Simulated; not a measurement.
# TiSi$_{9}$H$_{18}$C$_{9}$: geometry relaxation (part 1 of 4)

System: TiSi$_{9}$H$_{18}$C$_{9}$ (slab, 37 atoms in the cell).
Method: DFT PBE+D3(BJ), scalar-relativistic, plane waves, PAW, spin-polarised.

It belongs to a series of runs on one base structure; here: Ti at a bridge H-H site, atoms relaxed. Figures and captions count atoms from 1; the log counts them from 0 in places.

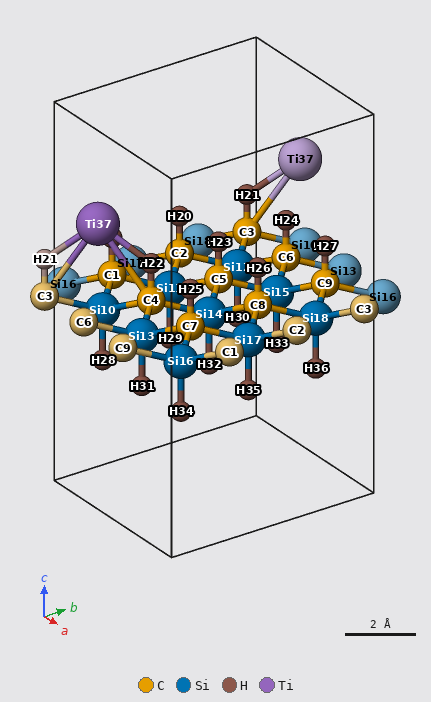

Fig. 1: The starting structure (ball-and-stick view of the cell of the calculation, with the vacuum cut short, seen slightly off an axis; neighbours outside the cell are drawn fainter; atoms are numbered from 1 in the order of the input). An atom can appear more than once, as a periodic image.

Input
```yaml
crystal:
  lattice:
    - [9.3294916026, 0.0, 0.0]
    - [-4.6647458013, 8.0795767323, 0.0]
    - [0.0, 0.0, 21.2984651842]
  atoms:
    - { symbol: C, position: [0.1111111111, 0.2222222222, 0.4963923119] }
    - { symbol: C, position: [0.1111111111, 0.5555555556, 0.4963923119] }
    - { symbol: C, position: [0.1111111111, 0.8888888889, 0.4963923119] }
    - { symbol: C, position: [0.4444444444, 0.2222222222, 0.4963923119] }
    - { symbol: C, position: [0.4444444444, 0.5555555556, 0.4963923119] }
    - { symbol: C, position: [0.4444444444, 0.8888888889, 0.4963923119] }
    - { symbol: C, position: [0.7777777778, 0.2222222222, 0.4963923119] }
    - { symbol: C, position: [0.7777777778, 0.5555555556, 0.4963923119] }
    - { symbol: C, position: [0.7777777778, 0.8888888889, 0.4963923119] }
    - { symbol: Si, position: [0.2222222222, 0.1111111111, 0.4693023761] }
    - { symbol: Si, position: [0.2222222222, 0.4444444444, 0.4693023761] }
    - { symbol: Si, position: [0.2222222222, 0.7777777778, 0.4693023761] }
    - { symbol: Si, position: [0.5555555556, 0.1111111111, 0.4693023761] }
    - { symbol: Si, position: [0.5555555556, 0.4444444444, 0.4693023761] }
    - { symbol: Si, position: [0.5555555556, 0.7777777778, 0.4693023761] }
    - { symbol: Si, position: [0.8888888889, 0.1111111111, 0.4693023761] }
    - { symbol: Si, position: [0.8888888889, 0.4444444444, 0.4693023761] }
    - { symbol: Si, position: [0.8888888889, 0.7777777778, 0.4693023761] }
    - { symbol: H, position: [0.1111111111, 0.2222222222, 0.5483242611] }
    - { symbol: H, position: [0.1111111111, 0.5555555556, 0.5483242611] }
    - { symbol: H, position: [0.1111111111, 0.8888888889, 0.5483242611] }
    - { symbol: H, position: [0.4444444444, 0.2222222222, 0.5483242611] }
    - { symbol: H, position: [0.4444444444, 0.5555555556, 0.5483242611] }
    - { symbol: H, position: [0.4444444444, 0.8888888889, 0.5483242611] }
    - { symbol: H, position: [0.7777777778, 0.2222222222, 0.5483242611] }
    - { symbol: H, position: [0.7777777778, 0.5555555556, 0.5483242611] }
    - { symbol: H, position: [0.7777777778, 0.8888888889, 0.5483242611] }
    - { symbol: H, position: [0.2222222222, 0.1111111111, 0.3990897901] }
    - { symbol: H, position: [0.2222222222, 0.4444444444, 0.3990897901] }
    - { symbol: H, position: [0.2222222222, 0.7777777778, 0.3990897901] }
    - { symbol: H, position: [0.5555555556, 0.1111111111, 0.3990897901] }
    - { symbol: H, position: [0.5555555556, 0.4444444444, 0.3990897901] }
    - { symbol: H, position: [0.5555555556, 0.7777777778, 0.3990897901] }
    - { symbol: H, position: [0.8888888889, 0.1111111111, 0.3990897901] }
    - { symbol: H, position: [0.8888888889, 0.4444444444, 0.3990897901] }
    - { symbol: H, position: [0.8888888889, 0.7777777778, 0.3990897901] }
    - { symbol: Ti, position: [0.2777777778, 0.0555555556, 0.6009102099], spin: 2.0 }
basis:
  ecutwfc: 600.0
  fft_grid_basis: typed
kpoints:
  mp_grid: { grid: [3, 3, 1] }
hamiltonian:
  xc: pbe
  dispersion: d3bj
  pseudopotentials: { kind: paw }
scf:
  occupations: { method: gaussian, width: 0.05 }
output:
  forces: true
  eigenvalues: true
  populations: true
efield:
  axis: 3
  dipole_correction: true
  ramp_width: 0.04
magnetization:
  spin_polarized: true
relax:
  adjacent_minimum: "off"
  f_tol: 0.04
  max_steps: 40
```

Run as:
```bash
dft run input.yaml --threads 4 --pin off --max-ram 8847MiB --backend cpu --events-out ev --progress --plain --runs-dir out
```

Output
```
Engine: dft, aarch64-unknown-linux-gnu
Pseudopotentials: kind: paw
Pseudopotential: C, paw, valence charge 4, recommended cutoff 420 eV (normal), C.paw
Pseudopotential: Si, paw, valence charge 4, recommended cutoff 420 eV (normal), Si.paw
Pseudopotential: H, paw, valence charge 1, recommended cutoff 420 eV (normal), H.paw
Pseudopotential: Ti, paw, valence charge 12, recommended cutoff 420 eV (normal), Ti.paw
Functional definition: PBE
  parameter kappa = 0.804
  parameter beta = 0.06672455060314922
  exchange = pbe_x(kappa = kappa, mu = beta*pi^2/3)
  correlation = pbe_c(beta = beta)
Crystal: 37 atoms, lattice volume = 1605.443 Å³
Basis set: ecut = 600 eV, 53731 PW (Γ), exchange–correlation on 150×150×360 points (8 copies of the dense FFT grid, shifted against one another)
Bands: 89, of which v1, the nominal top of the filled ones, is band 51 counted from 1 (50 counted from 0)
Symmetry: 2 space group operations
k-points: 4 of 9 (time reversal used)
Non-local potential: C, projectors of the file, l = 0: 2, l = 1: 2, l = 2: 1
Non-local potential: Si, projectors of the file, l = 0: 2, l = 1: 2, l = 2: 2
Non-local potential: H, projectors of the file, l = 0: 2, l = 1: 1
Non-local potential: Ti, projectors of the file, l = 0: 3, l = 1: 2, l = 2: 3, l = 3: 1
PAW form: soft (Blöchl's): semilocal exchange-correlation on the pseudo side does not see the compensation charge
PAW one-centre angular grid: C, 110 points (default); XC on 64 Gauss nodes
PAW one-centre angular grid: Si, 110 points (default); XC on 64 Gauss nodes
PAW one-centre angular grid: H, 110 points (default); XC on 64 Gauss nodes
PAW one-centre angular grid: Ti, 590 points (default); XC on 64 Gauss nodes
Initial density: superposition of atomic densities (neutral atoms: chi_scale 0, normalization atom)
Starting moments: Σ|m| = 2 μB on 1 of 37 sites
Initial wavefunctions: pseudopotential atomic-orbital guess
Functional: x = pbe(κ = 0.804, μ = 0.2195149727645171), c = pbe(β = 0.06672455060314922)
SCF iter   1: F=—  HF=-10791.161730 eV  |F-HF|=—  |Δ(HF+E_count)|=         —  Δρ=3.08e-2 (↑3.08e-2 ↓3.02e-2)  dr2=7.85e1  dr2_m=1.21e-1  M=2.958 μB ∫|m|=3.038 μB  β_m=0.63  ethr=3.10e-3  p=0.000 e·Å  D=7.78e-8 V/Å  ΔV_dip=-0.00 eV  dr2_dipole=5.27e-1  V_vac-E_F(+/−)=4.95/4.95 eV  ⟨swp⟩=8.1  Hψ=4118  notcnv=0  defer=103
Mixer restart at iter 1: flushing history
efield: sawtooth ramp at fractional position 0.9800 (placed from the atoms, in the widest stretch of the axis that holds none; the zero of the levels goes with the place), width 0.0400; the density the first Hamiltonian is built on has a dipole p = 0.000 e·Å; the dipole correction subtracts the counter field D = 7.78e-8 V/Å, which shifts the + side's vacuum level by -0.00 eV against the − side's; the planar-averaged density in the ramp window peaks in size at 3.1e-7 e/Å³
preconditioner: auto → LDOS  [metal: Δε(μ)=0.009 eV  Ē_g=11.008 eV  σ=0.050 eV  W_gap=0.10  n_scr=148 (ndim 8)  ℏωp=8.1 eV  f_vac=0.671  D(μ)=25.53/eV (n_scr^D=148)]
spin=Collinear: LDOS preconditioning applied to the charge; magnetization (m = ρ↑ − ρ↓) channel mixes plain (no charge-response kernel on spin).
SCF iter   2: F=—  HF=-10778.451584 eV  |F-HF|=—  |Δ(HF+E_count)|=    1.27e1  Δρ=2.01e-2 (↑2.01e-2 ↓1.95e-2)  dr2=3.43e1  dr2_m=9.34e-2  M=3.690 μB ∫|m|=3.695 μB  β_m=0.55  ethr=3.10e-3  p=0.014 e·Å  D=1.55e-3 V/Å  ΔV_dip=-0.03 eV  dr2_dipole=2.89e-1  V_vac-E_F(+/−)=4.21/4.24 eV  ⟨swp⟩=2.9  Hψ=1317  notcnv=0  defer=226
density mixer auto → msr1: a metal under ldos (density of states about μ 0.65 of a free-electron gas's, 148 screened modes)
SCF iter   3: F=—  HF=-10768.903794 eV  |F-HF|=—  |Δ(HF+E_count)|=    9.55e0  Δρ=4.33e-3 (↑4.33e-3 ↓4.32e-3)  dr2=1.57e0  dr2_m=3.06e-2  M=4.000 μB ∫|m|=4.028 μB  β_m=0.61  ethr=3.10e-3  p=0.099 e·Å  D=1.12e-2 V/Å  ΔV_dip=-0.24 eV  dr2_dipole=5.47e-2  V_vac-E_F(+/−)=3.02/3.26 eV  ⟨swp⟩=5.1  Hψ=1609  notcnv=0  defer=226
SCF iter   4: F=—  HF=-10768.891970 eV  |F-HF|=—  |Δ(HF+E_count)|=   1.18e-2  Δρ=2.11e-3 (↑2.11e-3 ↓1.64e-3)  dr2=1.52e-1  dr2_m=1.36e-2  M=4.000 μB ∫|m|=4.030 μB  β_m=0.68  ethr=1.54e-3  p=0.335 e·Å  D=3.77e-2 V/Å  ΔV_dip=-0.80 eV  dr2_dipole=8.54e-4  V_vac-E_F(+/−)=2.69/3.49 eV  ⟨swp⟩=3.2  Hψ=1137  notcnv=0  defer=249
SCF iter   5: F=—  HF=-10768.994884 eV  |F-HF|=—  |Δ(HF+E_count)|=         —  Δρ=1.01e-3 (↑1.01e-3 ↓7.53e-4)  dr2=7.43e-2  dr2_m=2.73e-3  M=4.000 μB ∫|m|=4.021 μB  β_m=0.68  ethr=1.49e-4  p=0.298 e·Å  D=3.36e-2 V/Å  ΔV_dip=-0.71 eV  dr2_dipole=1.10e-3  V_vac-E_F(+/−)=2.65/3.37 eV  ⟨swp⟩=3.5  Hψ=1209  notcnv=0  defer=249
SCF iter   6: F=—  HF=-10769.000184 eV  |F-HF|=—  |Δ(HF+E_count)|=   5.30e-3  Δρ=5.10e-4 (↑5.10e-4 ↓3.77e-4)  dr2=2.70e-2  dr2_m=4.97e-4  M=4.000 μB ∫|m|=4.018 μB  β_m=0.59  ethr=7.28e-5  p=0.352 e·Å  D=3.96e-2 V/Å  ΔV_dip=-0.84 eV  dr2_dipole=3.05e-3  V_vac-E_F(+/−)=2.62/3.46 eV  ⟨swp⟩=3.8  Hψ=1253  notcnv=0  defer=249
SCF iter   7: F=—  HF=-10768.996286 eV  |F-HF|=—  |Δ(HF+E_count)|=   3.90e-3  Δρ=2.93e-4 (↑2.93e-4 ↓1.10e-4)  dr2=2.00e-3  dr2_m=3.26e-4  M=4.000 μB ∫|m|=4.017 μB  β_m=0.66  ethr=2.65e-5  p=0.293 e·Å  D=3.30e-2 V/Å  ΔV_dip=-0.70 eV  dr2_dipole=2.09e-5  V_vac-E_F(+/−)=2.64/3.35 eV  ⟨swp⟩=2.2  Hψ=937  notcnv=0  defer=248
SCF iter   8: F=—  HF=-10769.000486 eV  |F-HF|=—  |Δ(HF+E_count)|=   4.20e-3  Δρ=2.00e-4 (↑2.00e-4 ↓9.23e-5)  dr2=1.70e-3  dr2_m=1.36e-4  M=4.000 μB ∫|m|=4.017 μB  β_m=0.61  ethr=1.96e-6  p=0.307 e·Å  D=3.46e-2 V/Å  ΔV_dip=-0.74 eV  dr2_dipole=1.78e-4  V_vac-E_F(+/−)=2.65/3.39 eV  ⟨swp⟩=2.0  Hψ=1207  notcnv=0  defer=248
SCF iter   9: F=—  HF=-10769.002129 eV  |F-HF|=—  |Δ(HF+E_count)|=   1.64e-3  Δρ=1.43e-4 (↑1.43e-4 ↓3.03e-5)  dr2=2.08e-4  dr2_m=8.12e-5  M=4.000 μB ∫|m|=4.017 μB  β_m=0.71  ethr=1.67e-6  p=0.290 e·Å  D=3.27e-2 V/Å  ΔV_dip=-0.70 eV  dr2_dipole=8.73e-6  V_vac-E_F(+/−)=2.65/3.35 eV  ⟨swp⟩=3.0  Hψ=1089  notcnv=0  defer=246
SCF iter  10: F=—  HF=-10769.002946 eV  |F-HF|=—  |Δ(HF+E_count)|=   8.17e-4  Δρ=8.69e-5 (↑8.69e-5 ↓2.39e-5)  dr2=1.64e-4  dr2_m=2.82e-5  M=4.000 μB ∫|m|=4.017 μB  β_m=0.71  ethr=2.04e-7  p=0.294 e·Å  D=3.31e-2 V/Å  ΔV_dip=-0.71 eV  dr2_dipole=2.78e-6  V_vac-E_F(+/−)=2.65/3.36 eV  ⟨swp⟩=2.8  Hψ=1195  notcnv=0  defer=246
SCF iter  11: F=—  HF=-10769.002997 eV  |F-HF|=—  |Δ(HF+E_count)|=   5.05e-5  Δρ=4.36e-5 (↑4.36e-5 ↓2.08e-5)  dr2=7.13e-5  dr2_m=6.24e-6  M=4.000 μB ∫|m|=4.017 μB  β_m=0.64  ethr=1.60e-7  p=0.293 e·Å  D=3.30e-2 V/Å  ΔV_dip=-0.70 eV  dr2_dipole=7.76e-7  V_vac-E_F(+/−)=2.66/3.36 eV  ⟨swp⟩=2.0  Hψ=1145  notcnv=0  defer=246
SCF iter  12: F=-10769.003071 eV  HF=-10769.003018 eV  |F-HF|=5.32e-5  |Δ(HF+E_count)|=   2.12e-5  Δρ=2.22e-5 (↑2.22e-5 ↓1.05e-5)  dr2=9.22e-6  dr2_m=2.01e-6  M=4.000 μB ∫|m|=4.017 μB  ethr=3.92e-8  p=0.294 e·Å  D=3.31e-2 V/Å  ΔV_dip=-0.71 eV  dr2_dipole=3.72e-8  V_vac-E_F(+/−)=2.65/3.36 eV  ⟨swp⟩=37.1  Hψ=7137  notcnv=0
SCF 1 converged in 12 iterations: F = -10769.003071 eV  dr2 = 9.22e-6
  greatest PAW one-centre occupation: 0.999 electrons in one spin orbital (limit 2), on the Ti atom at site 36 (counted from 0), in its partial waves of l = 0
relax step   1: F+E_penalty+E_count = -10769.00307122 eV  Δ(F+E_penalty+E_count) = +0.000e0 eV  max|allowed force component| = 8.973e-1 eV/Å  Δτ_max = 0.0000 Å  (12 SCF iters, dr2 threshold 4.00e-5 eV, accepted)
Initial density: handed on by an earlier stage of this run
Starting moments: Σ|m| = 2 μB on 1 of 37 sites; this step starts from the density that it was given
Initial wavefunctions: those handed on with the density
iter 1 solved again at ethr=1.34e-4 eV; its pass at ethr=3.10e-3 eV (dr2=1.37e-1 eV) is discarded
SCF iter   1: F=—  HF=-10769.205867 eV  |F-HF|=—  |Δ(HF+E_count)|=         —  Δρ=2.81e-3 (↑2.81e-3 ↓2.05e-3)  dr2=1.35e-1  dr2_m=1.77e-2  M=4.000 μB ∫|m|=4.017 μB  β_m=1.00  ethr=1.34e-4  p=0.294 e·Å  D=3.31e-2 V/Å  ΔV_dip=-0.71 eV  dr2_dipole=3.04e-5  V_vac-E_F(+/−)=2.68/3.38 eV  ⟨swp⟩=1.6  Hψ=2558  notcnv=0  defer=252
efield: sawtooth ramp at fractional position 0.9800 (handed on by an earlier solve), width 0.0400; the density the first Hamiltonian is built on has a dipole p = 0.294 e·Å; the dipole correction subtracts the counter field D = 3.31e-2 V/Å, which shifts the + side's vacuum level by -0.71 eV against the − side's; the planar-averaged density in the ramp window peaks in size at 5.4e-7 e/Å³
preconditioner: auto → Resta (q_TF=auto, 1.723 Å⁻¹)  ε∞=1.7  [insulator: Δε(μ)=0.842 eV  Ē_g=11.019 eV  σ=0.050 eV  W_gap=1.00  n_scr=148 (ndim 8)  ℏωp=9.0 eV  f_vac=0.698  D(μ)=0.00/eV (n_scr^D=0)  ε∞_Penn≈1.7  vacuum switching on, ρ_ref=8.8e-3 e/Å³]
spin=Collinear: Resta preconditioning applied to the charge; magnetization (m = ρ↑ − ρ↓) channel mixes plain (no charge-response kernel on spin).
SCF iter   2: F=—  HF=-10769.232118 eV  |F-HF|=—  |Δ(HF+E_count)|=   2.63e-2  Δρ=1.56e-3 (↑1.56e-3 ↓1.47e-3)  dr2=5.91e-2  dr2_m=2.11e-4  M=4.000 μB ∫|m|=4.018 μB  β_m=1.00  ethr=1.32e-4  p=0.289 e·Å  D=3.26e-2 V/Å  ΔV_dip=-0.69 eV  dr2_dipole=3.04e-5  V_vac-E_F(+/−)=2.67/3.37 eV  ⟨swp⟩=3.0  Hψ=1197  notcnv=0  defer=252  κ⁻¹=1.0e0(r=1)
density mixer auto → broyden: gapped, with many states about μ (density of states about μ 0.26 of a free-electron gas's, 148 screened modes)
SCF iter   3: F=—  HF=-10769.232740 eV  |F-HF|=—  |Δ(HF+E_count)|=   6.22e-4  Δρ=6.85e-4 (↑6.31e-4 ↓6.85e-4)  dr2=9.43e-3  dr2_m=1.84e-4  M=4.000 μB ∫|m|=4.019 μB  β_m=1.00  ethr=5.80e-5  p=0.298 e·Å  D=3.36e-2 V/Å  ΔV_dip=-0.72 eV  dr2_dipole=1.67e-6  V_vac-E_F(+/−)=2.65/3.36 eV  ⟨swp⟩=2.8  Hψ=918  notcnv=0  defer=252  κ⁻¹=1.5e-1(r=2)
SCF iter   4: F=—  HF=-10769.236262 eV  |F-HF|=—  |Δ(HF+E_count)|=   3.52e-3  Δρ=2.45e-4 (↑2.45e-4 ↓2.15e-4)  dr2=2.11e-3  dr2_m=2.37e-5  M=4.000 μB ∫|m|=4.018 μB  β_m=1.00  ethr=9.25e-6  p=0.298 e·Å  D=3.35e-2 V/Å  ΔV_dip=-0.71 eV  dr2_dipole=2.44e-5  V_vac-E_F(+/−)=2.64/3.35 eV  ⟨swp⟩=2.9  Hψ=1116  notcnv=0  defer=252  κ⁻¹=8.2e-3(r=3)
SCF iter   5: F=—  HF=-10769.236367 eV  |F-HF|=—  |Δ(HF+E_count)|=   1.06e-4  Δρ=1.10e-4 (↑1.06e-4 ↓1.10e-4)  dr2=3.33e-4  dr2_m=1.68e-5  M=4.000 μB ∫|m|=4.018 μB  β_m=1.00  ethr=2.07e-6  p=0.287 e·Å  D=3.24e-2 V/Å  ΔV_dip=-0.69 eV  dr2_dipole=4.29e-7  V_vac-E_F(+/−)=2.65/3.34 eV  ⟨swp⟩=2.0  Hψ=1139  notcnv=0  defer=252  κ⁻¹=2.7e-3(r=4)
SCF iter   6: F=—  HF=-10769.238380 eV  |F-HF|=—  |Δ(HF+E_count)|=   2.01e-3  Δρ=5.49e-5 (↑5.49e-5 ↓4.97e-5)  dr2=8.86e-5  dr2_m=8.26e-7  M=4.000 μB ∫|m|=4.018 μB  β_m=1.00  ethr=3.26e-7  p=0.288 e·Å  D=3.24e-2 V/Å  ΔV_dip=-0.69 eV  dr2_dipole=6.58e-8  V_vac-E_F(+/−)=2.65/3.34 eV  ⟨swp⟩=2.5  Hψ=1213  notcnv=0  defer=252  κ⁻¹=7.9e-4(r=5)
SCF iter   7: F=—  HF=-10769.238718 eV  |F-HF|=—  |Δ(HF+E_count)|=   3.38e-4  Δρ=3.33e-5 (↑3.33e-5 ↓2.59e-5)  dr2=2.44e-5  dr2_m=4.41e-7  M=4.000 μB ∫|m|=4.018 μB  β_m=1.00  ethr=8.69e-8  p=0.288 e·Å  D=3.25e-2 V/Å  ΔV_dip=-0.69 eV  dr2_dipole=2.10e-8  V_vac-E_F(+/−)=2.65/3.34 eV  ⟨swp⟩=2.5  Hψ=1147  notcnv=0  defer=252  κ⁻¹=1.9e-4(r=6)
SCF iter   8: F=-10769.238788 eV  HF=-10769.238774 eV  |F-HF|=1.45e-5  |Δ(HF+E_count)|=   5.62e-5  Δρ=2.00e-5 (↑2.00e-5 ↓1.31e-5)  dr2=1.17e-5  dr2_m=5.22e-7  M=4.000 μB ∫|m|=4.018 μB  ethr=2.39e-8  p=0.288 e·Å  D=3.25e-2 V/Å  ΔV_dip=-0.69 eV  dr2_dipole=3.81e-8  V_vac-E_F(+/−)=2.65/3.34 eV  ⟨swp⟩=21.4  Hψ=5789  notcnv=0
SCF 2 converged in 8 iterations: F = -10769.238788 eV  dr2 = 1.17e-5
[... from here on the iterations of each SCF are left out, up to the last one ...]
relax step   2: F+E_penalty+E_count = -10769.23878822 eV  Δ(F+E_penalty+E_count) = -2.357e-1 eV  max|allowed force component| = 3.873e-1 eV/Å  Δτ_max = 0.1890 Å  (8 SCF iters, dr2 threshold 5.03e-5 eV, accepted)
[... from here on the SCF iterations and repeated set-up lines of each step are left out, up to the last step ...]
SCF 3 converged in 11 iterations: F = -10769.247559 eV  dr2 = 8.76e-8
relax step   3: F+E_penalty+E_count = -10769.24755874 eV  Δ(F+E_penalty+E_count) = -8.771e-3 eV  max|allowed force component| = 5.175e-1 eV/Å  Δτ_max = 0.1941 Å  (11 SCF iters, dr2 threshold 9.37e-6 eV, accepted)
SCF 4 converged in 7 iterations: F = -10769.287738 eV  dr2 = 2.22e-5
relax step   4: F+E_penalty+E_count = -10769.28773843 eV  Δ(F+E_penalty+E_count) = -4.018e-2 eV  max|allowed force component| = 1.418e-1 eV/Å  Δτ_max = 0.0897 Å  (7 SCF iters, dr2 threshold 4.99e-5 eV, accepted)
SCF 5 converged in 11 iterations: F = -10769.298700 eV  dr2 = 3.29e-8
relax step   5: F+E_penalty+E_count = -10769.29870015 eV  Δ(F+E_penalty+E_count) = -1.096e-2 eV  max|allowed force component| = 1.052e-1 eV/Å  Δτ_max = 0.1080 Å  (11 SCF iters, accepted)
SCF 6 converged in 12 iterations: F = -10769.313065 eV  dr2 = 1.79e-8
relax step   6: F+E_penalty+E_count = -10769.31306506 eV  Δ(F+E_penalty+E_count) = -1.436e-2 eV  max|allowed force component| = 2.757e-1 eV/Å  Δτ_max = 0.1936 Å  (12 SCF iters, accepted)
SCF 7 converged in 9 iterations: F = -10769.330665 eV  dr2 = 2.09e-6
relax step   7: F+E_penalty+E_count = -10769.33066532 eV  Δ(F+E_penalty+E_count) = -1.760e-2 eV  max|allowed force component| = 1.309e-1 eV/Å  Δτ_max = 0.1949 Å  (9 SCF iters, dr2 threshold 4.19e-5 eV, accepted)
SCF 8 converged in 10 iterations: F = -10769.339798 eV  dr2 = 1.97e-7
relax step   8: F+E_penalty+E_count = -10769.33979787 eV  Δ(F+E_penalty+E_count) = -9.133e-3 eV  max|allowed force component| = 4.710e-2 eV/Å  Δτ_max = 0.1308 Å  (10 SCF iters, dr2 threshold 3.86e-6 eV, accepted)
```

The PBE+D3(BJ) relaxation behind this (37 atoms in its input) took 14 min (wall time) on 4 threads of Arm Neoverse V2, with a peak memory of 5.8 GiB. The host was shared, and the program was a development build.
